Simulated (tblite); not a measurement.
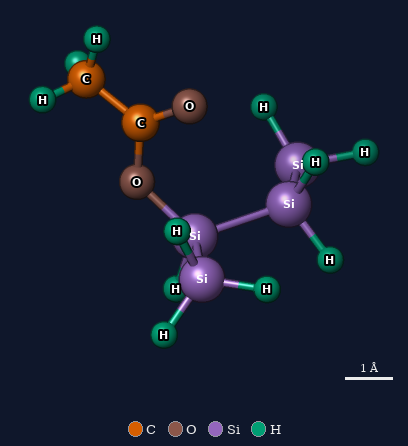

*The structure as given in the input (ball-and-stick view, seen at a tilt).*

**Geometry relaxation of C₂H₁₂O₂Si₄**

System: C₂H₁₂O₂Si₄.
Method: GFN2-xTB geometry optimisation, gas phase (tblite 0.8.0).

It belongs to a series of runs on one base structure; here: H on Si replaced by OCOCH3.

### The input
```
{"job": {"kind": "relax", "xc": "GFN2-xTB", "basis": "xTB"}, "charge": 0, "multiplicity": 1}
C      2.817500    -1.843600    -0.268600
C      1.730200    -0.847000    -0.007900
O      1.413700    -0.512100     1.183700
O      1.063900    -0.269900    -1.078400
Si    -0.197400     0.875500    -0.943000
Si     0.575400     2.908100    -0.359500
Si    -1.803500     0.385200     0.476900
Si    -2.851900    -1.514400     0.077700
H      3.629700    -1.417200    -0.911800
H      3.313600    -2.007800     0.721500
H      2.469300    -2.783800    -0.702200
H     -0.776400     1.061000    -2.307400
H      0.865600     3.709900    -1.531200
H     -0.368400     3.514100     0.551300
H      1.846800     2.645400     0.375900
H     -2.824600     1.465000     0.362600
H     -1.359400     0.466800     1.888600
H     -2.034200    -2.715400     0.244000
H     -3.979200    -1.591000     1.056800
H     -3.535600    -1.518100    -1.241700
```

The first line tells a small driver script what to run in tblite; the rest is the geometry in Å.

Hardware: 1 CPU thread, shared host.

Launch command:
```bash
OMP_NUM_THREADS=1 python <driver script> task.json out
```

### What the program printed
```
step      E/eV     max force
  0    -692.46377    4.625
  1    -692.79561    4.252
  2    -692.94002    0.703
  3    -692.98433    0.690
  4    -693.09546    0.722
  5    -693.16713    0.835
  6    -693.27246    0.800
  7    -693.32599    0.518
  8    -693.37288    0.426
  9    -693.40494    0.404
 10    -693.42598    0.294
 11    -693.43844    0.199
 12    -693.44463    0.188
 13    -693.44894    0.192
 14    -693.45357    0.161
 15    -693.45831    0.160
 16    -693.46341    0.183
 17    -693.46798    0.166
 18    -693.47108    0.101
 19    -693.47296    0.116
 20    -693.47468    0.121
 21    -693.47719    0.183
 22    -693.48060    0.211
 23    -693.48437    0.162
 24    -693.48788    0.127
 25    -693.49127    0.136
 26    -693.49457    0.170
 27    -693.49731    0.143
 28    -693.49936    0.086
 29    -693.50118    0.100
 30    -693.50350    0.162
 31    -693.50646    0.185
 32    -693.50931    0.136
 33    -693.51134    0.089
 34    -693.51282    0.096
 35    -693.51439    0.133
 36    -693.51614    0.125
 37    -693.51763    0.078
 38    -693.51853    0.061
 39    -693.51908    0.052
 40    -693.51953    0.047
 41    -693.52005    0.056
 42    -693.52071    0.084
 43    -693.52153    0.092
 44    -693.52241    0.073
 45    -693.52317    0.055
 46    -693.52378    0.058
 47    -693.52440    0.060
 48    -693.52523    0.081
 49    -693.52632    0.089
 50    -693.52763    0.095
 51    -693.52903    0.090
 52    -693.53049    0.109
 53    -693.53195    0.103
 54    -693.53325    0.069
 55    -693.53425    0.076
 56    -693.53513    0.087
 57    -693.53610    0.097
 58    -693.53721    0.094
 59    -693.53831    0.070
 60    -693.53928    0.074
 61    -693.54019    0.083
 62    -693.54117    0.105
 63    -693.54223    0.106
 64    -693.54314    0.074
 65    -693.54371    0.048
 66    -693.54410    0.050
 67    -693.54455    0.073
 68    -693.54518    0.087
 69    -693.54597    0.076
 70    -693.54668    0.058
 71    -693.54710    0.035
 72    -693.54732    0.033
 73    -693.54751    0.042
 74    -693.54779    0.051
 75    -693.54834    0.076
 76    -693.54896    0.069
 77    -693.54941    0.048
 78    -693.54964    0.024
 79    -693.54974    0.025
 80    -693.54983    0.025
 81    -693.54997    0.028
 82    -693.55015    0.029
 83    -693.55035    0.030
 84    -693.55053    0.039
 85    -693.55071    0.044
 86    -693.55096    0.043
 87    -693.55130    0.036
 88    -693.55164    0.038
 89    -693.55187    0.025
 90    -693.55202    0.027
 91    -693.55216    0.026
 92    -693.55241    0.039
 93    -693.55282    0.063
 94    -693.55338    0.073
 95    -693.55395    0.062
 96    -693.55443    0.056
 97    -693.55489    0.058
 98    -693.55558    0.081
 99    -693.55681    0.130
100    -693.55888    0.182
101    -693.56145    0.185
102    -693.56362    0.111
103    -693.56466    0.105
104    -693.56526    0.090
105    -693.56593    0.081
106    -693.56703    0.142
107    -693.56857    0.085
108    -693.57117    0.114
109    -693.57248    0.090
110    -693.57332    0.057
111    -693.57391    0.076
112    -693.57455    0.076
113    -693.57576    0.087
114    -693.57694    0.119
115    -693.57804    0.102
116    -693.57878    0.064
117    -693.57920    0.045
118    -693.57945    0.051
119    -693.57968    0.057
120    -693.57999    0.055
121    -693.58037    0.051
122    -693.58091    0.053
123    -693.58136    0.046
124    -693.58162    0.039
125    -693.58177    0.031
126    -693.58194    0.032
127    -693.58227    0.030
128    -693.58256    0.038
129    -693.58276    0.027
130    -693.58290    0.023
131    -693.58303    0.028
132    -693.58318    0.036
133    -693.58337    0.040
134    -693.58360    0.039
135    -693.58386    0.037
136    -693.58418    0.050
137    -693.58457    0.067
138    -693.58500    0.067
139    -693.58536    0.056
140    -693.58556    0.119
141    -693.58593    0.045
142    -693.58626    0.047
143    -693.58661    0.068
144    -693.58702    0.049
145    -693.58739    0.040
146    -693.58771    0.042
147    -693.58803    0.049
148    -693.58841    0.077
149    -693.58889    0.052
150    -693.58940    0.095
151    -693.58987    0.056
152    -693.59029    0.046
153    -693.59057    0.035
154    -693.59080    0.032
155    -693.59107    0.034
156    -693.59130    0.033
157    -693.59148    0.029
158    -693.59161    0.027
159    -693.59173    0.030
160    -693.59186    0.031
161    -693.59200    0.028
162    -693.59214    0.023
163    -693.59226    0.025
164    -693.59237    0.024
165    -693.59245    0.019
166    -693.59252    0.024
167    -693.59257    0.021
168    -693.59261    0.014
169    -693.59264    0.009
```

### Trajectory as extended XYZ (Å, eV, eV/Å), 5 of the 170 frames kept, from step=0 to step=169
```
20
Properties=species:S:1:pos:R:3:forces:R:3 step=0 energy=-692.46377
C     2.8175   -1.8436   -0.2686    1.1390   0.6020   0.3510
C     1.7302   -0.8470   -0.0079   -2.2440   2.1130   2.4880
O     1.4137   -0.5121    1.1837    0.9270  -1.0870  -4.3990
O     1.0639   -0.2699   -1.0784    0.8180  -0.9380   1.6200
Si   -0.1974    0.8755   -0.9430    1.1750   0.0200  -1.3390
Si    0.5754    2.9081   -0.3595    1.2800  -0.0770   0.4290
Si   -1.8035    0.3852    0.4769   -0.6320   0.7260   1.7270
Si   -2.8519   -1.5144    0.0777   -1.6120  -1.3520   0.0150
H     3.6297   -1.4172   -0.9118   -0.9090  -0.2640   0.1930
H     3.3136   -2.0078    0.7215   -0.5690  -0.1860  -0.7390
H     2.4693   -2.7838   -0.7022   -0.0400   0.3250   0.1020
H    -0.7764    1.0610   -2.3074    0.4150  -0.5830   0.0730
H     0.8656    3.7099   -1.5312    0.0540   0.3940  -0.0770
H    -0.3684    3.5141    0.5513   -0.1570   0.3270   0.1050
H     1.8468    2.6454    0.3759   -0.2690   0.4130  -0.1660
H    -2.8246    1.4650    0.3626    0.2320  -0.0540   0.0210
H    -1.3594    0.4668    1.8886   -0.0930   0.0570  -0.2210
H    -2.0342   -2.7154    0.2440   -0.0600  -0.0680  -0.1120
H    -3.9792   -1.5910    1.0568    0.2900  -0.2140  -0.3010
H    -3.5356   -1.5181   -1.2417    0.2560  -0.1520   0.2310
20
Properties=species:S:1:pos:R:3:forces:R:3 step=42 energy=-693.52071
C     2.6943   -1.7071   -0.2677   -0.0250   0.0250   0.0100
C     1.6205   -0.7009    0.0590    0.0000  -0.0130  -0.0050
O     1.3120   -0.3615    1.1770    0.0240  -0.0070  -0.0300
O     1.0232   -0.2113   -1.0018    0.0020  -0.0040  -0.0180
Si   -0.1678    0.9951   -0.8729   -0.0410  -0.0730   0.0050
Si    0.8954    2.9987   -0.3762    0.0220  -0.0210  -0.0030
Si   -1.8988    0.2592    0.5004    0.0010   0.0510   0.0130
Si   -3.0080   -1.7481    0.1246    0.0170   0.0320   0.0150
H     3.3981   -1.2664   -0.9719   -0.0290  -0.0130   0.0170
H     3.2109   -2.0114    0.6384   -0.0280   0.0080  -0.0120
H     2.2386   -2.5750   -0.7437    0.0110   0.0480   0.0220
H    -0.4873    0.8971   -2.3094   -0.0330   0.0040   0.0070
H     1.1851    3.8076   -1.5672    0.0170   0.0090  -0.0250
H     0.0171    3.8194    0.4614   -0.0010   0.0050   0.0200
H     2.1747    2.8463    0.3216    0.0230   0.0020   0.0220
H    -2.8963    1.3527    0.4072    0.0220  -0.0320  -0.0020
H    -1.4617    0.3177    1.9044   -0.0290  -0.0050  -0.0240
H    -2.1363   -2.9210    0.2449    0.0230  -0.0070  -0.0030
H    -4.1092   -1.9558    1.0709    0.0040  -0.0210  -0.0020
H    -3.6098   -1.8246   -1.2116    0.0220   0.0120  -0.0080
20
Properties=species:S:1:pos:R:3:forces:R:3 step=84 energy=-693.55053
C     2.5441   -1.6551   -0.2537    0.0010   0.0100  -0.0010
C     1.5037   -0.6080    0.0258   -0.0100   0.0070   0.0060
O     1.3023   -0.1177    1.1139   -0.0200   0.0020   0.0060
O     0.8169   -0.2383   -1.0257   -0.0040   0.0100   0.0000
Si   -0.2846    1.0537   -0.8300    0.0040   0.0110  -0.0070
Si    1.0310    2.9192   -0.3809   -0.0110  -0.0160  -0.0100
Si   -1.9888    0.3064    0.5647    0.0030   0.0020   0.0080
Si   -2.8435   -1.8048    0.1068    0.0080   0.0060   0.0120
H     3.2885   -1.2354   -0.9275    0.0030  -0.0080  -0.0220
H     3.0208   -1.9594    0.6731   -0.0150  -0.0360  -0.0030
H     2.0804   -2.5056   -0.7482    0.0160  -0.0070   0.0160
H    -0.6947    0.9893   -2.2476    0.0040   0.0140   0.0160
H     1.4244    3.6332   -1.6060    0.0020   0.0120   0.0070
H     0.2851    3.8778    0.4411    0.0080  -0.0080  -0.0070
H     2.2850    2.6031    0.3094   -0.0080   0.0150  -0.0030
H    -3.0668    1.3121    0.4511    0.0130  -0.0050  -0.0050
H    -1.5853    0.3937    1.9759   -0.0100   0.0030  -0.0080
H    -1.8164   -2.8486    0.2123   -0.0010   0.0040  -0.0060
H    -3.9355   -2.2224    0.9930    0.0110  -0.0010  -0.0090
H    -3.3719   -1.8824   -1.2603    0.0050  -0.0150   0.0100
20
Properties=species:S:1:pos:R:3:forces:R:3 step=127 energy=-693.58227
C     2.1892   -1.8547   -0.2899   -0.0040   0.0020  -0.0060
C     1.2246   -0.7423    0.0146    0.0020  -0.0130  -0.0110
O     0.7831   -0.5143    1.1191   -0.0220   0.0050   0.0150
O     0.8679   -0.0427   -1.0301    0.0000  -0.0010  -0.0220
Si   -0.2471    1.2414   -0.8554   -0.0130   0.0060   0.0030
Si    1.0566    3.0983   -0.3566    0.0120  -0.0120  -0.0190
Si   -1.9350    0.4090    0.5143    0.0240  -0.0130   0.0120
Si   -2.3739   -1.8475    0.2046   -0.0130  -0.0010   0.0000
H     2.9707   -1.5006   -0.9571    0.0090   0.0070   0.0110
H     2.6108   -2.2426    0.6325    0.0180   0.0050  -0.0050
H     1.6438   -2.6488   -0.7979    0.0000  -0.0050  -0.0080
H    -0.6005    1.2302   -2.2882    0.0050  -0.0080   0.0110
H     1.4552    3.8452   -1.5577    0.0150   0.0110   0.0120
H     0.2986    4.0348    0.4772   -0.0040   0.0130   0.0120
H     2.3064    2.7956    0.3529   -0.0160  -0.0110   0.0010
H    -3.1514    1.1869    0.1870   -0.0100   0.0180  -0.0050
H    -1.6836    0.7580    1.9191   -0.0080   0.0010  -0.0240
H    -1.1713   -2.6797    0.2985    0.0190  -0.0010   0.0030
H    -3.3392   -2.4251    1.1434   -0.0110   0.0030   0.0040
H    -2.9102   -2.0904   -1.1429   -0.0030  -0.0060   0.0160
20
Properties=species:S:1:pos:R:3:forces:R:3 step=169 energy=-693.59264
C     2.3058   -1.7760   -0.3353    0.0010   0.0000  -0.0020
C     1.2028   -0.7908   -0.0596    0.0080   0.0030   0.0030
O     0.6150   -0.7185    0.9976   -0.0010  -0.0050   0.0050
O     0.9116   -0.0205   -1.0729   -0.0020   0.0030  -0.0030
Si   -0.2497    1.2271   -0.9216    0.0070   0.0030   0.0000
Si    1.0496    3.0588   -0.3174    0.0010  -0.0020   0.0000
Si   -1.9347    0.3958    0.4481   -0.0050   0.0000  -0.0020
Si   -2.4708   -1.8539    0.2950   -0.0040  -0.0040   0.0060
H     3.0698   -1.3167   -0.9566    0.0030   0.0020   0.0040
H     2.7279   -2.1320    0.6000   -0.0010  -0.0030  -0.0040
H     1.8835   -2.6201   -0.8791   -0.0010  -0.0020  -0.0010
H    -0.5538    1.2321   -2.3636   -0.0030  -0.0020  -0.0010
H     1.5930    3.8242   -1.4471    0.0050   0.0000  -0.0020
H     0.2590    4.0045    0.4764   -0.0030   0.0020  -0.0050
H     2.2155    2.6839    0.4949   -0.0050   0.0020   0.0020
H    -3.1344    1.1952    0.0926   -0.0010  -0.0030   0.0030
H    -1.6643    0.8182    1.8291   -0.0010   0.0040   0.0070
H    -1.3143   -2.7449    0.4059    0.0010   0.0010  -0.0010
H    -3.4368   -2.2925    1.3079    0.0030  -0.0010  -0.0030
H    -3.0800   -2.1632   -1.0073   -0.0040   0.0040  -0.0040
```

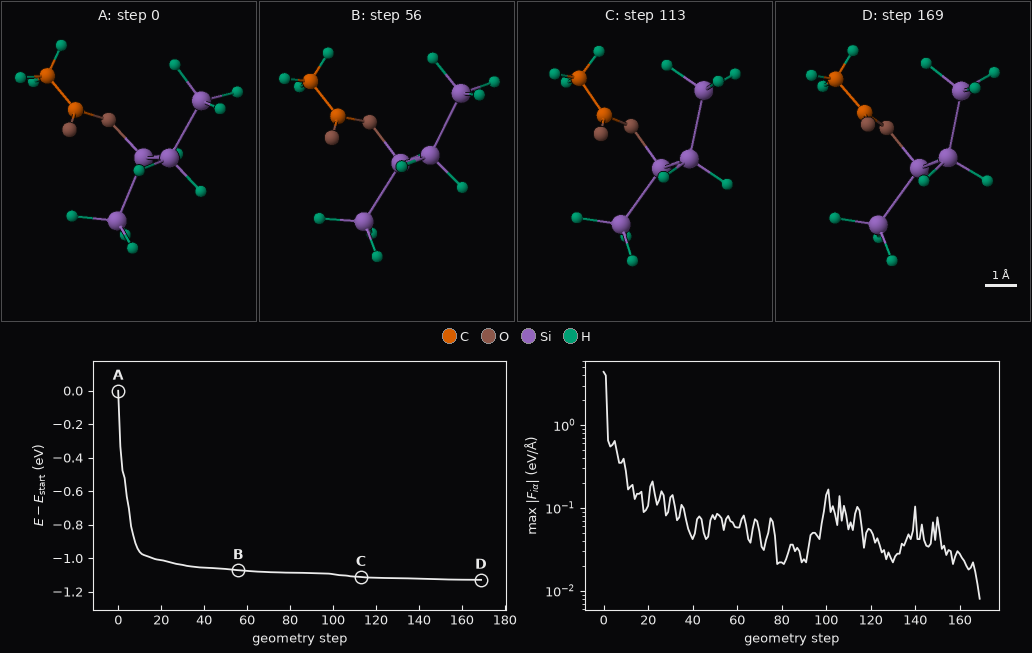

*Frames of the relaxation (ball-and-stick view, seen at a tilt) above the curves, on which the letters mark them (steps are counted from 0).*

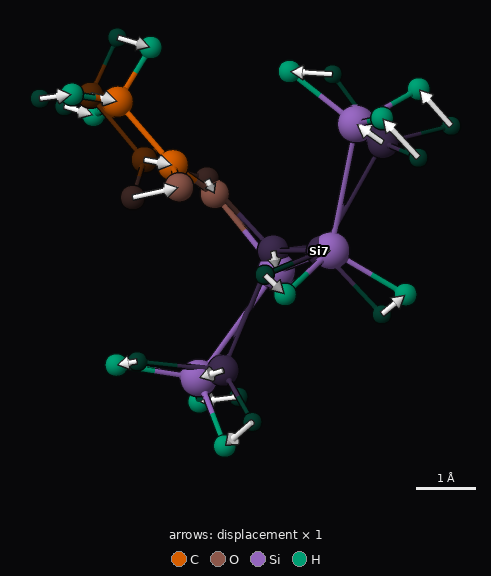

*Start (faint) and end (solid) with the displacements as white arrows, at true length (ball-and-stick view, seen at a tilt). The two geometries are laid on each other by the best rigid fit.*

After 169 geometry steps the energy has fallen by 1.129 eV. Largest force component: 4.4 eV/Å at the start, 0.008 eV/Å at the end. H19 moves most after the best rigid fit: 0.93 Å. By element the largest moves are H 0.93 Å, O 0.85 Å, Si 0.57 Å, C 0.53 Å. Among the contacts that change: Si5–Si7 2.199 → 2.325 Å, Si7–Si8 2.206 → 2.318 Å, C2–O4 1.387 → 1.306 Å, Si5–Si6 2.251 → 2.326 Å. Among the angles that change: Si6–Si5–Si7 106.5° → 122.2°, O4–Si5–H12 107.3° → 93.2°, O4–Si5–Si7 116.1° → 106.5°. (Atoms are counted from 1 in the order of the input.)

### Results in brief

| quantity | value |
| --- | --- |
| outcome | converged |
| total energy | −693.5926 eV |
| wall time | 1.9 s |
| peak memory | 0.18 GiB |

Hardware: one thread of Intel Xeon 6975P-C. The machine was shared with other jobs.
